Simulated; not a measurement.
**Single-point calculation of Rb$_{5}$BeRu**

The run: single-point calculation of Rb$_{5}$BeRu (P4/mmm, 7 atoms in the cell). Method and program: DFT, PBE, plane waves, PAW, no spin polarisation.

The structure was made by swapping elements on the sites of another compound; it need not be a known phase. Figures and captions count atoms from 1; the log counts them from 0 in places.

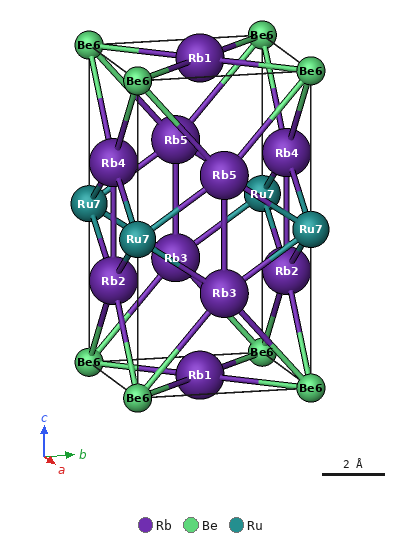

The structure (ball-and-stick view of the cell of the calculation, seen slightly off an axis; atoms are numbered from 1 in the order of the input). An atom can appear more than once, as a periodic image.

## Input
```yaml
crystal:
  lattice:
    - [5.8107253124, 0.0, 0.0]
    - [0.0, 5.8107253124, 0.0]
    - [0.0, 0.0, 10.4719306444]
  atoms:
    - { symbol: Rb, position: [0.5, 0.5, 0.0] }
    - { symbol: Rb, position: [0.5, 0.0, 0.3140135202] }
    - { symbol: Rb, position: [0.0, 0.5, 0.3140135202] }
    - { symbol: Rb, position: [0.5, 0.0, 0.6859864798] }
    - { symbol: Rb, position: [0.0, 0.5, 0.6859864798] }
    - { symbol: Be, position: [0.0, 0.0, 0.0] }
    - { symbol: Ru, position: [0.0, 0.0, 0.5] }
basis:
  ecutwfc: 420
kpoints:
  mp_grid: { grid: [6, 6, 4] }
hamiltonian:
  xc: pbe
scf:
  occupations: { method: gaussian, width: 0.05 }
output:
  forces: true
  eigenvalues: true
  stress: true
```

Machine: 1 thread of Arm Neoverse V1, 24 GiB of memory available, shared host.

Launched with:
```bash
dft run input.yaml --threads 1 --pin off --max-ram 2560MiB --backend cpu --events-out ev --progress --plain --runs-dir out
```

## What the program printed
```
Engine: dft, aarch64-unknown-linux-gnu
Pseudopotentials: kind: paw
Pseudopotential: Rb, paw, valence charge 9, recommended cutoff 420 eV (normal), Rb.paw
Pseudopotential: Be, paw, valence charge 2, recommended cutoff 420 eV (normal), Be.paw
Pseudopotential: Ru, paw, valence charge 16, recommended cutoff 420 eV (normal), Ru.paw
Functional definition: PBE
  parameter kappa = 0.804
  parameter beta = 0.06672455060314922
  exchange = pbe_x(kappa = kappa, mu = beta*pi^2/3)
  correlation = pbe_c(beta = beta)
Crystal: 7 atoms, lattice volume = 353.580 Å³
Basis set: ecut = 420 eV, 6911 PW (Γ), exchange–correlation on 80×80×144 points (8 copies of the dense FFT grid, shifted against one another)
Bands: 39, of which v1, the nominal top of the filled ones, is band 32 counted from 1 (31 counted from 0)
Symmetry: 16 space group operations
Space group: P4/mmm (ITA 123), of the structure as read, at distance tolerance 7.1e-5 Å
k-points: 30 of 144
Non-local potential: Rb, projectors of the file, l = 0: 3, l = 1: 2, l = 2: 2
Non-local potential: Be, projectors of the file, l = 0: 2, l = 1: 2, l = 2: 1
Non-local potential: Ru, projectors of the file, l = 0: 3, l = 1: 2, l = 2: 2, l = 3: 1
PAW form: soft (Blöchl's): semilocal exchange-correlation on the pseudo side does not see the compensation charge
PAW one-centre angular grid: Rb, 110 points (default); XC on 64 Gauss nodes
PAW one-centre angular grid: Be, 110 points (default); XC on 64 Gauss nodes
PAW one-centre angular grid: Ru, 590 points (default); XC on 64 Gauss nodes
Initial density: superposition of atomic densities (neutral atoms: chi_scale 0, normalization atom), corrected by the library's trained network
Initial wavefunctions: pseudopotential atomic-orbital guess
Functional: x = pbe(κ = 0.804, μ = 0.2195149727645171), c = pbe(β = 0.06672455060314922)
SCF iter   1: F=—  HF=-22300.862409 eV  |F-HF|=—  |Δ(HF+E_count)|=         —  Δρ=2.00e-2  dr2=6.88e0  ethr=1.77e-3  ⟨swp⟩=9.1  Hψ=5376  notcnv=0
preconditioner: auto → Kerker (q_TF=auto, 2.047 Å⁻¹)  [metal: Δε(μ)=0.032 eV  Ē_g=9.664 eV  σ=0.050 eV  W_gap=0.34  n_scr=46 (ndim 8)  ℏωp=13.2 eV  f_vac=0.000  D(μ)=9.13/eV (n_scr^D=54)]
SCF iter   2: F=—  HF=-22300.687878 eV  |F-HF|=—  |Δ(HF+E_count)|=   1.75e-1  Δρ=6.93e-3  dr2=5.62e-1  ethr=1.77e-3  ⟨swp⟩=1.0  Hψ=1411  notcnv=0
SCF iter   3: F=—  HF=-22300.677415 eV  |F-HF|=—  |Δ(HF+E_count)|=   1.05e-2  Δρ=8.25e-3  dr2=1.03e-1  ethr=8.92e-4  ⟨swp⟩=1.1  Hψ=1108  notcnv=0  defer=5
SCF iter   4: F=—  HF=-22300.670592 eV  |F-HF|=—  |Δ(HF+E_count)|=   6.82e-3  Δρ=1.86e-3  dr2=1.39e-2  ethr=1.63e-4  ⟨swp⟩=1.2  Hψ=1110  notcnv=0  defer=62
SCF iter   5: F=—  HF=-22300.669961 eV  |F-HF|=—  |Δ(HF+E_count)|=   6.31e-4  Δρ=7.53e-4  dr2=2.95e-3  ethr=2.21e-5  ⟨swp⟩=2.0  Hψ=1231  notcnv=0  defer=62
SCF iter   6: F=—  HF=-22300.669881 eV  |F-HF|=—  |Δ(HF+E_count)|=   8.02e-5  Δρ=8.52e-4  dr2=1.18e-3  ethr=4.69e-6  ⟨swp⟩=2.0  Hψ=1209  notcnv=0  defer=62
SCF iter   7: F=—  HF=-22300.669782 eV  |F-HF|=—  |Δ(HF+E_count)|=   9.89e-5  Δρ=6.25e-5  dr2=4.45e-5  ethr=1.87e-6  ⟨swp⟩=2.0  Hψ=1157  notcnv=0  defer=62
SCF iter   8: F=—  HF=-22300.669859 eV  |F-HF|=—  |Δ(HF+E_count)|=   7.67e-5  Δρ=5.81e-5  dr2=9.44e-6  ethr=7.06e-8  ⟨swp⟩=2.2  Hψ=1809  notcnv=0  defer=66
SCF iter   9: F=—  HF=-22300.669859 eV  |F-HF|=—  |Δ(HF+E_count)|=   4.66e-8  Δρ=5.44e-6  dr2=5.84e-7  ethr=1.50e-8  ⟨swp⟩=2.0  Hψ=1277  notcnv=0  defer=66
SCF iter  10: F=-22300.669859 eV  HF=-22300.669859 eV  |F-HF|=1.87e-8  |Δ(HF+E_count)|=   1.02e-7  Δρ=4.27e-6  dr2=8.84e-8  ethr=1.59e-10  ⟨swp⟩=12.9  Hψ=5732  notcnv=0
SCF 1 converged in 10 iterations: F = -22300.669859 eV  dr2 = 8.84e-8
  greatest PAW one-centre occupation: 1.000 electrons in one spin orbital (limit 2), on the Ru atom at site 6 (counted from 0), in its partial waves of l = 0
```

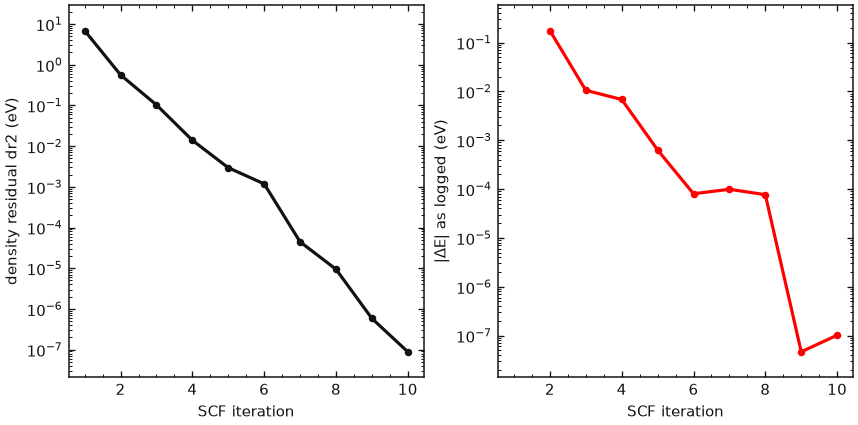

Convergence of the self-consistent field: density residual dr2 and size of the energy change against the SCF iteration. The residual falls at every step.

```
SCF converged after 10 iterations
Free energy (F): -22300.669859 eV
Harris-Foulkes:  -22300.669859 eV  (|F-HF|=1.87e-8)
Internal energy: -22300.641727 eV  (E = F + TS)
E sigma→0 (E₀):  -22300.655793 eV
Entropy (-TS):   -0.028132 eV (-4.019 meV/atom)
Fermi energy:    3.773209 eV
--- Per-component energies (eV) ---
  E_band       = -809.730531
  E_kinetic    = 1488.913632
  E_local      = -6850.993752  (includes V_loc(G=0)·N_el)
  E_nonlocal   = 1223.268682
  E_hartree    = 2336.167446
  E_xc         = -853.054026
  E_vxc        = -930.929327  (∫ρ·V_xc dr)
  E_paw        = -16613.153391  (= ΣΔE_a)
  E_vpaw       = -412.339144  (= ΣTr[D̂ρ^β])
  E_aug_tail   = -0.000184  (compensation charges beyond the density's cutoff)
  E_ewald      = -3031.790135
  E_smearing   = -0.028132  (= −TS)
  E_closure    = 0.000000  (closes the sum)
  Σ components = -22300.669859   (vs F -22300.669859, Δ=0.00e0)
--- Forces (eV/Å), atoms counted from 1 ---
  atom   1  Rb    -0.00000000     0.00000000     0.00000000
  atom   2  Rb    -0.00000000     0.00000000     0.01311583
  atom   3  Rb     0.00000000     0.00000000     0.01311583
  atom   4  Rb    -0.00000000     0.00000000    -0.01311583
  atom   5  Rb     0.00000000     0.00000000    -0.01311583
  atom   6  Be     0.00000000     0.00000000     0.00000000
  atom   7  Ru     0.00000000     0.00000000     0.00000000
  max |Σ_I F_I| component: 2.78e-17 eV/Å
--- Stress (GPa, compression-positive) ---
       -0.013748       0.000000       0.000000
        0.000000      -0.013748       0.000000
        0.000000       0.000000      -0.041407
  P = ⅓ Tr σ = -0.0230 GPa (-0.230 kbar)
--- Band table (eV; the first three rows and the last of 30) ---
  k-point 0: bands = ["-66.8289", "-36.9627", "-36.8582", "-36.8582", "-24.9148", "-24.3521", "-24.3341", "-24.3122", "-24.2951", "-9.1289", "-8.9720", "-8.9720", "-8.6381", "-8.6381", "-8.6244", "-8.6129", "-8.6129", "-8.5223", "-8.3374", "-8.2965", "-8.2965", "-8.2779", "-8.2725", "-8.2725", "0.6647", "2.2376", "3.1186", "3.4648", "3.6620", "3.6810", "3.7801", "3.7801", "4.2379", "4.8042", "4.8042", "5.0719", "5.7385", "6.0127", "6.1493"]
  k-point 1: bands = ["-66.8289", "-36.9626", "-36.8582", "-36.8582", "-24.9148", "-24.3522", "-24.3340", "-24.3122", "-24.2951", "-9.1316", "-8.9716", "-8.9716", "-8.6431", "-8.6431", "-8.6136", "-8.6083", "-8.6083", "-8.5216", "-8.3459", "-8.2966", "-8.2966", "-8.2786", "-8.2724", "-8.2724", "0.7116", "2.0133", "3.3404", "3.5748", "3.6674", "3.6813", "3.7795", "3.7795", "4.2808", "4.8234", "4.8234", "4.9148", "5.5725", "5.7761", "6.0082"]
  k-point 2: bands = ["-66.8289", "-36.9627", "-36.8582", "-36.8582", "-24.9148", "-24.3523", "-24.3339", "-24.3122", "-24.2951", "-9.1343", "-8.9713", "-8.9713", "-8.6470", "-8.6470", "-8.6048", "-8.6048", "-8.6021", "-8.5210", "-8.3550", "-8.2967", "-8.2967", "-8.2793", "-8.2724", "-8.2724", "0.7667", "1.8369", "3.4418", "3.6727", "3.6816", "3.7483", "3.7790", "3.7790", "4.4406", "4.8056", "4.8441", "4.8441", "5.0901", "5.8182", "5.9064"]
  k-point 29: bands = ["-66.8289", "-36.9626", "-36.8582", "-36.8582", "-24.9144", "-24.3316", "-24.3316", "-24.3145", "-24.3145", "-9.1446", "-8.9827", "-8.9827", "-8.7344", "-8.7262", "-8.6043", "-8.5634", "-8.5634", "-8.5475", "-8.3767", "-8.3528", "-8.3073", "-8.3073", "-8.2034", "-8.1712", "1.3516", "3.4237", "3.4316", "3.4316", "3.4518", "3.6279", "3.7757", "3.9628", "3.9628", "4.4051", "4.4051", "4.4863", "4.6534", "5.4813", "5.9552"]
```

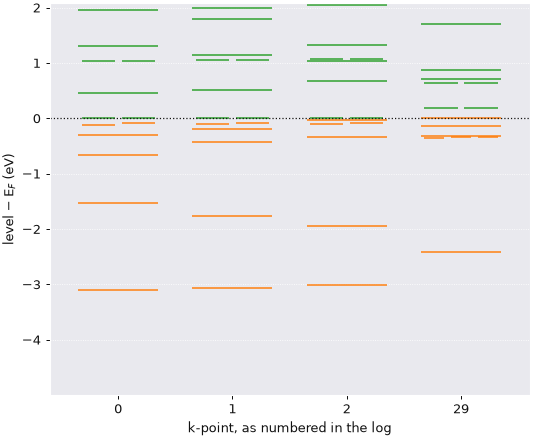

Kohn–Sham levels near the Fermi level (dotted) at the few k-points that the log prints; levels within 0.02 eV of each other stand side by side. The system is metallic on the full mesh.

## Summary

```tsv
quantity	value
outcome	converged
space group (tolerance 0.01 Å)	P4/mmm (123)
electrons treated	63
free energy	−22300.6699 eV
Fermi energy	3.773 eV
gap on the k-point mesh	none (metallic)
pressure	−0.02 GPa
largest force (length of the vector)	0.013 eV/Å
wall time	22 s
peak memory	0.64 GiB
```

Settings chosen away from the usual ones: scf.occupations.width set to 0.05 (from 0.1).
